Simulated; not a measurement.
**Si2C3: from a guess to a relaxed structure**

Aim: relax a trial structure of Si2C3 and see where it ends.

Program: an electronic-structure code. Level of theory: DFT PBE, scalar-relativistic, plane waves, PAW. These are calculated values, not measurements.

## Step 1: The structure to begin with

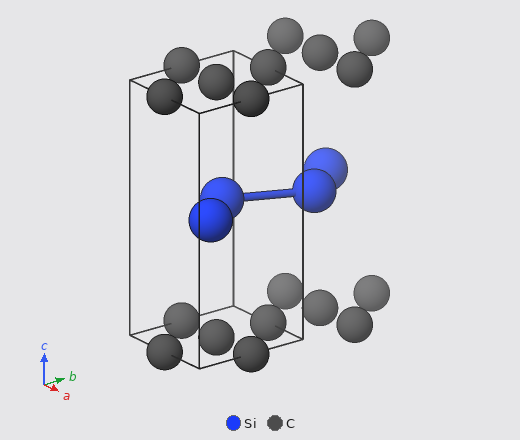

Start, viewed slightly off an axis; silicon blue, carbon dark grey. 1×2×1 cells are drawn. Atoms on the faces are drawn again on the opposite ones.

Structure file:

```
Si C
1.0
     3.97775    0.00000    0.00000
    -1.98888    3.44483    0.00000
     0.00000    0.00000    5.96289
Si C
2 3
Direct
  0.33333 0.66667 0.50000
  0.66667 0.33333 0.50000
  0.50000 0.00000 0.00000
  0.00000 0.50000 0.00000
  0.50000 0.50000 0.00000
```

Recipe of the guess: random cell by space group and Wyckoff sites (P6/mmm, No. 191). Lengths come from tabulated atomic sizes and are only a guess.

## Step 2: Probe: one point on a coarse mesh

Contents of input.yaml:

```yaml
crystal:
  lattice:
    - [3.97775046, 0.0, 0.0]
    - [-1.98887523, 3.44483295, 0.0]
    - [0.0, 0.0, 5.96288726]
  atoms:
    - { symbol: Si, position: [0.33333333, 0.66666667, 0.5] }
    - { symbol: Si, position: [0.66666667, 0.33333333, 0.5] }
    - { symbol: C, position: [0.5, 0.0, 0.0] }
    - { symbol: C, position: [0.0, 0.5, 0.0] }
    - { symbol: C, position: [0.5, 0.5, 0.0] }
basis:
  ecutwfc: 420
kpoints:
  mp_grid: { grid: [6, 6, 4] }
hamiltonian:
  xc: pbe
scf:
  occupations: { method: gaussian, width: 0.1 }
  lower_state_search: "off"
output:
  forces: true
  stress: true
  eigenvalues: true
```

The run is started by

```console
> dft run input.yaml --threads 1 --pin off --max-ram 2560MiB --backend cpu --events-out ev --progress --plain --runs-dir out
```

The program printed (excerpt; [...] marks lines left out):

```text
[...]
SCF converged after 6 iterations
Free energy (F): -2010.821223 eV
[...]
E sigma→0 (E₀):  -2010.811569 eV
Entropy (-TS):   -0.019308 eV (-3.862 meV/atom)
Fermi energy:    4.836398 eV
[...]
--- Forces (eV/Å), atoms counted from 1 ---
  atom   1  Si     0.00000000     0.00000000     0.00000000
  atom   2  Si    -0.00000000     0.00000000     0.00000000
  atom   3  C      0.00000000    -0.00000000     0.00000000
  atom   4  C      0.00000000    -0.00000000     0.00000000
  atom   5  C      0.00000000     0.00000000     0.00000000
[...]
--- Stress (GPa, compression-positive) ---
      -24.647057       0.000000      -0.000000
        0.000000     -24.647057       0.000000
       -0.000000       0.000000      -8.058297
  P = ⅓ Tr σ = -19.1175 GPa (-191.175 kbar)
--- Band table (eV; the first three rows and the last of 21) ---
  k-point 0: bands = ["-9.3535", "-6.4145", "-1.8542", "-0.7522", "-0.2290", "-0.2290", "1.9825", "1.9825", "2.7305", "2.7305", "5.1550", "5.3151", "6.7178", "6.7178", "7.0449"]
[...]
```

Run time: 3.3 s. Hardware: 1 thread of AMD EPYC (Zen 3), shared host; peak memory 0.34 GiB.

The probe gives pressure -19.1 GPa, largest force 0.00 eV/Å, gap on this mesh none (metal). A cheap, loose relaxation comes first.

## Step 3: Spin check on a coarse mesh

input.yaml: that of step 2 with these lines changed.

```diff
@@ -8,5 +8,5 @@
     - { symbol: Si, position: [0.66666667, 0.33333333, 0.5] }
-    - { symbol: C, position: [0.5, 0.0, 0.0] }
-    - { symbol: C, position: [0.0, 0.5, 0.0] }
-    - { symbol: C, position: [0.5, 0.5, 0.0] }
+    - { symbol: C, position: [0.5, 0.0, 0.0], spin: 1.0 }
+    - { symbol: C, position: [0.0, 0.5, 0.0], spin: 1.0 }
+    - { symbol: C, position: [0.5, 0.5, 0.0], spin: 1.0 }
 basis:
@@ -24 +24,4 @@
   eigenvalues: true
+  populations: true
+magnetization:
+  spin_polarized: true
```

The run is started by

```console
> dft run input.yaml --threads 1 --pin off --max-ram 2560MiB --backend cpu --events-out ev --progress --plain --runs-dir out
```

The program printed (excerpt; [...] marks lines left out):

```text
[...]
SCF converged after 24 iterations
Magnetization: -0.0000 μB (10.0000 up, 10.0000 down)
Absolute magnetization: 0.0000 μB (∫|ρ↑−ρ↓|, with the PAW one-centre terms)
Spin contamination: 0.0000 ħ² per cell (⟨S²⟩ above its minimum at these occupations)
[...]
  k-point 0 ↑: bands = ["-9.3535", "-6.4144", "-1.8541", "-0.7521", "-0.2290", "-0.2290", "1.9825", "1.9825", "2.7305", "2.7305", "5.1551", "5.3152", "6.7178", "6.7178", "7.0448", "7.0448", "9.8186"]
[...]
--- Löwdin populations: 5 sites ---
  site symbol       q [e]    m [muB]
     0     Si      3.7644    -0.0000
     1     Si      3.7644    -0.0000
     2      C      4.1028    -0.0000
     3      C      4.1028    -0.0000
     4      C      4.1028    -0.0000
  spilling = 0.008129 (of n_electrons = 20.000000)
```

Run time: 17 s. Hardware: 1 thread of AMD EPYC (Zen 3), shared host; peak memory 0.37 GiB.

Site by site:

| atom | Löwdin electrons |
| --- | --- |
| Si1 | 3.76 |
| Si2 | 3.76 |
| C3 | 4.10 |
| C4 | 4.10 |
| C5 | 4.10 |

The Löwdin counts miss 0.16 of the 20 electrons, which the atomic orbitals do not span, so they are no charges.

The same cell is solved with trial moments on C. The largest site moment that stays is 0.00 μB and the cell's total 0.00 μB. The workflow keeps spin only above 0.25 μB on a site, so the next run goes without spin.

[end of part 1 of 3]
